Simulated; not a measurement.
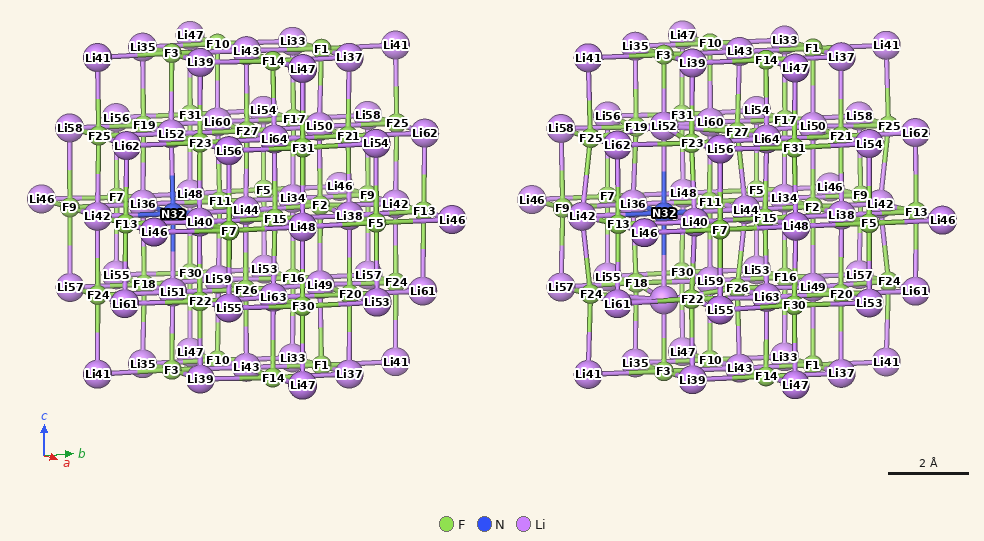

Two geometries of a defect cell of composition F31NLi32 (cell charge +1), drawn at one scale. One is the start of a relaxation, the other its converged end. Style: ball-and-stick. Shown: the atoms within 5.8 Å of the atom that moves most (axes of the cell of the calculation (origin shifted)), slightly off an axis.

These are results of an electronic-structure code, DFT, PBEsol, PAW, plane waves, not measurements. Set-up: plane-wave cutoff 420 eV; k-point mesh 1 × 1 × 1; mesh shifted by (0.25, 0.25, 0.25); collinear spin; atoms relaxed in a fixed cell; force threshold 0.03 eV/Å; at most 80 steps.

Q: Which one is relaxed?

A: The right one is the relaxed one. Over 3 geometry steps the energy falls by 1.256 eV per cell of the calculation. The largest force component goes from 1.7 to 0.0044 eV/Å. The largest move is that of Li44, 0.21 Å along +b. Largest moves by element: Li 0.21 Å, F 0.09 Å, N 0.04 Å. The cell stays as it was. Among the contacts that change: N32–Li44 1.964 → 2.200 Å, F3–Li52 2.037 → 1.807 Å, N32–Li40 1.979 → 2.200 Å, F2–Li42 2.027 → 1.807 Å. Among the angles between lasting bonds that change: Li40–F22–Li51 88.3° → 103.1°, Li40–F15–Li44 88.8° → 103.1°, Li44–F27–Li52 89.6° → 103.1°. Cost: 31 s on 7 threads of Arm Neoverse-V2, peak memory 1.6 GiB.

Limits of the set-up: the periodic images lie only 8.0 Å apart, so the values are limited by the cell's size; the cell is charged, on a uniform background, and energies carry no finite-size correction.
